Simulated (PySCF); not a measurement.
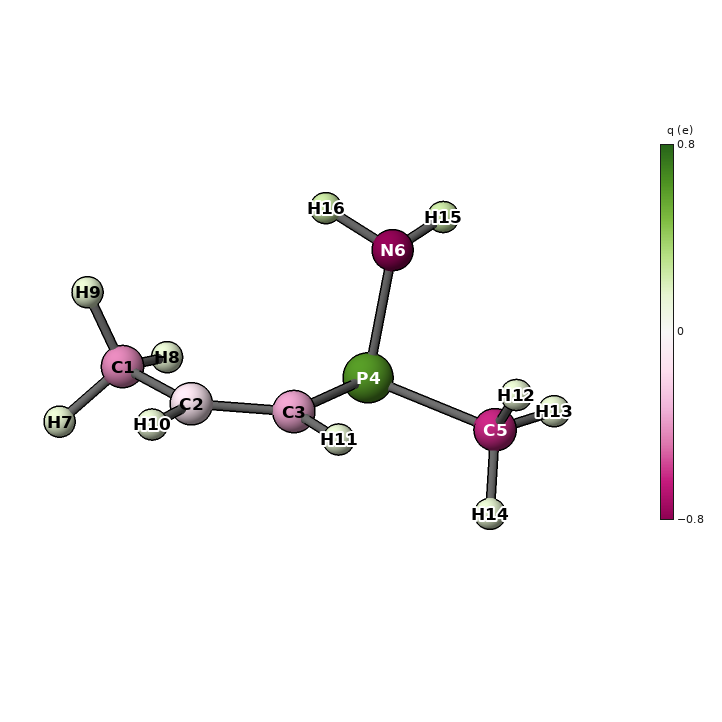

Atoms are coloured by their IAO charges. Computed geometry: GFN2-xTB optimisation. No frequency run is at hand to confirm it as a minimum. Level of theory: PBE0/pcSseg-1, gas phase (PySCF 2.14.0).

List the IAO charges.

```tsv
atom	value (e)
C1	−0.43
C2	−0.11
C3	−0.36
P4	0.61
C5	−0.62
N6	−0.78
H7	0.15
H8	0.15
H9	0.15
H10	0.14
H11	0.14
H12	0.15
H13	0.15
H14	0.15
H15	0.25
H16	0.25
```

The geometry is semi-empirical. Around P such bond lengths and angles can be off by a tenth of an ångström or more and by several degrees, and values that hang on the shape move with them.

The PBE0/pcSseg-1 NMR shielding run behind this (16 atoms in its input) needed 70 s on one thread (processor not recorded).
